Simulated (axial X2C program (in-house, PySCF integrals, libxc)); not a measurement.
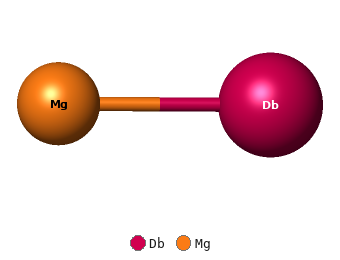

The molecule at the reference distance of 3.024 Å.

# DbMg: relativistic diatomic calculation

- system: DbMg, single determinant with Ω = 7/2.
- method: PBE0, two-component X2C with atomic mean-field Coulomb and Gaunt terms, Db dyall-cv3z, Mg dyall-cv3z (cores contracted) (axial X2C program (in-house, PySCF integrals, libxc))

## Input
```
{"zs": [105, 12], "q": 0, "bas": ["dyall-cv3z", "dyall-cv3z"], "levels": ["PBE0", "HF", "TPSS"], "cc": true, "r0": 2.88, "thr": -1.0, "nmax": 90, "npts": 10, "nst": 2, "ntry": 6}
```

The line is the task of a batch: nuclear charges, charge, bases, the levels to run, a first guess of the distance and further settings. This report covers PBE0 with spin-orbit coupling. The log is that of the reference distance 3.024 Å.

The run was one of a batch that the task file lists, launched with:
```bash
python <driver script> task.json out
```

## Log
```
two-component X2C + atomic mean field  PBE0
basis functions 306  fitting functions 1262  grid points 5084
iter        total energy     max residual
   1     -39843.290941449     6.53e+00
   2     -39843.410831633     3.55e-03
   3     -39843.410794772     2.46e-03
   4     -39843.410958289     3.12e-04
   5     -39843.410958361     3.71e-04
   6     -39843.410959500     7.02e-05
   7     -39843.410959662     1.53e-05
   8     -39843.410959706     1.45e-05
   9     -39843.410959739     7.17e-06
  10     -39843.410959764     2.19e-06
  11     -39843.410959767     7.98e-07
  12     -39843.410959767     4.32e-07
converged
one-electron -54181.47373668  Coulomb 14813.96522819  exact exchange -158.63137053  xc functional -488.50360332  nuclear repulsion 220.49050455  atomic mean-field constant -49.25798197
```

## The points of the curve

```csv
R (Å),E (hartree),"dipole (D; origin at the first atom, positive when the second is positive)",highest filled (eV),lowest empty (eV)
2.843,−39843.409833,0.44,−4.00,−2.47
2.933,−39843.410782,0.50,−3.99,−2.45
3.024,−39843.410960,0.54,−3.97,−2.43
3.130,−39843.410535,0.57,−3.96,−2.41
3.236,−39843.409664,0.59,−3.94,−2.40
```

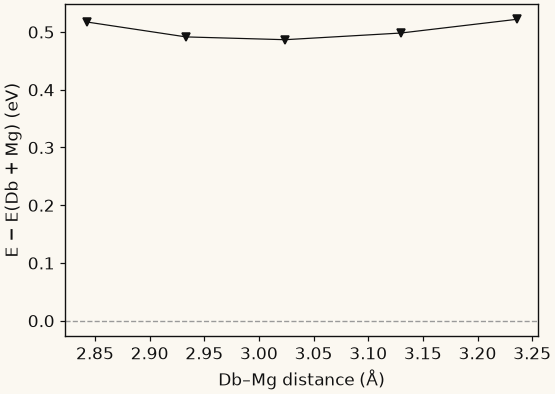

Energy at 5 bond lengths, for one set of occupations held fixed; the line joins the points. A polynomial of degree 3 through 5 points gives rₑ = 3.005 Å, ωₑ = 151.4 cm⁻¹ and Bₑ = 0.08478 cm⁻¹. The whole curve lies above Db + Mg, so the molecule isn't bound against them at this level.

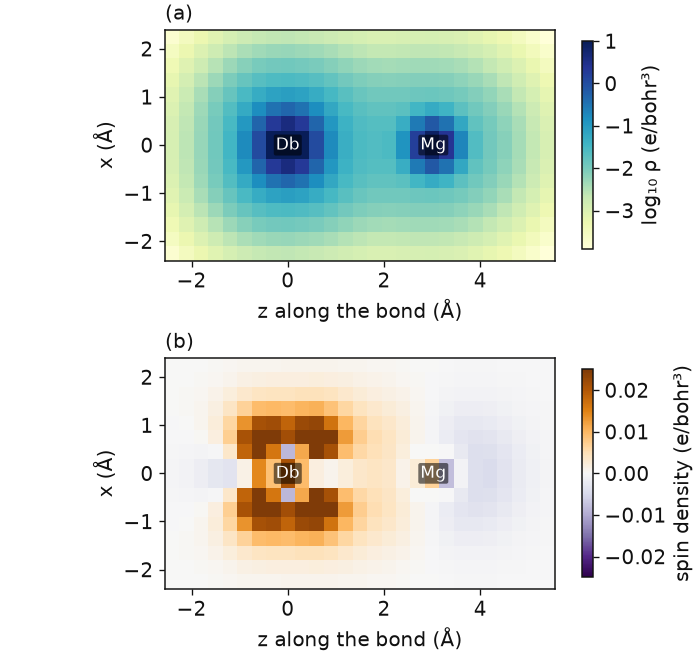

(a) electron density on a logarithmic scale; (b) spin density, in a plane that holds the axis, at 3.02 Å, on points 0.3 Å apart (one half computed, the other mirrored); the structure near the nuclei is finer than these points.

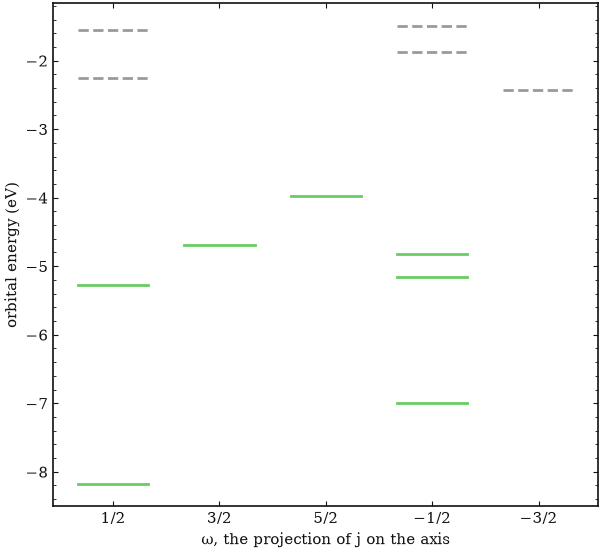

Orbital energies near the frontier at 3.02 Å, filled (solid) and empty (dashed). The highest filled spinor (5/2; 100 % Db d) lies at −3.97 eV, the lowest empty one (−3/2; 99 % Db d) at −2.43 eV.

## Results in brief

- outcome: converged
- bond length rₑ: 3.005 Å
- ωₑ: 151.4 cm⁻¹
- energy at the minimum: −39843.41098 hartree
- depth below the fragments: −0.49 eV
- hardware: 1 thread of Intel Xeon (Emerald Rapids), 16 GiB of memory available, shared host
- wall time: 14 s
- peak memory: 0.71 GiB

## Remarks

Caveats: 5 of the 10 points asked for were kept.
